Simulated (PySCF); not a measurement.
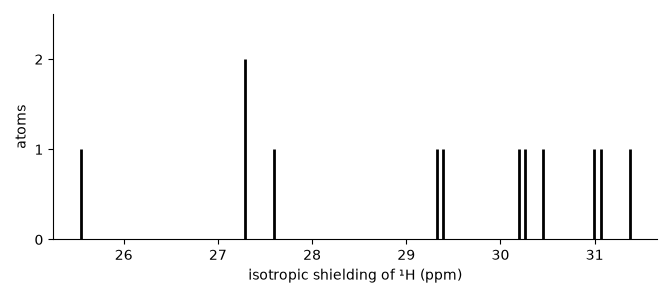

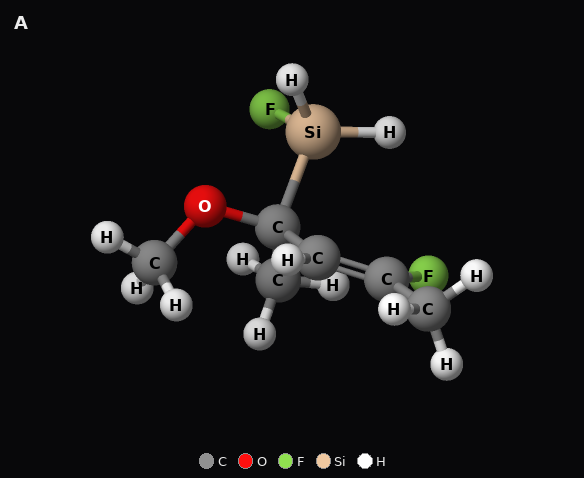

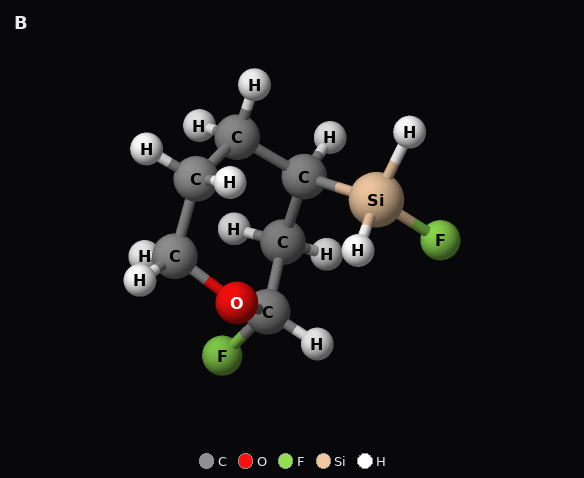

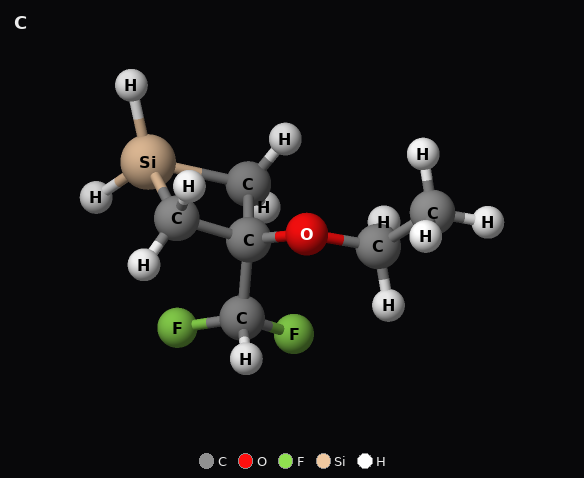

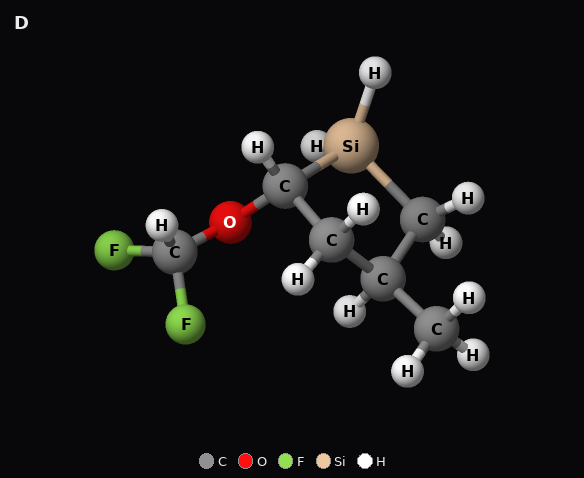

The sticks are computed shieldings of one of the molecules, for one fixed geometry (GFN2-xTB) with near-equal lines merged to their mean. Low shielding means a high chemical shift. Method: GIAO PBE0/pcSseg-1 NMR shielding, non-relativistic, gas phase (PySCF 2.14.0).

Question: Match the spectrum to a structure.

Answer: D, `C[C@@H]1C[SiH2][C@@H](OC(F)F)C1`. Its 12 H atoms give lines at 25.54, 27.29 (2 atoms), 27.60, 29.32, 29.39, 30.20, 30.26, 30.45, 31.00, 31.06, 31.37 ppm.

The geometry is semi-empirical. Around Si such bond lengths and angles can be off by a tenth of an ångström or more and by several degrees, and values that hang on the shape move with them.

Run times: 4 timed runs behind this (PBE0/pcSseg-1 NMR shielding; inputs of 22 atoms) took 2.2 to 3.1 min of wall time each, on one thread of Intel Xeon at 2.5 GHz. The hosts were shared, so the times are rough.
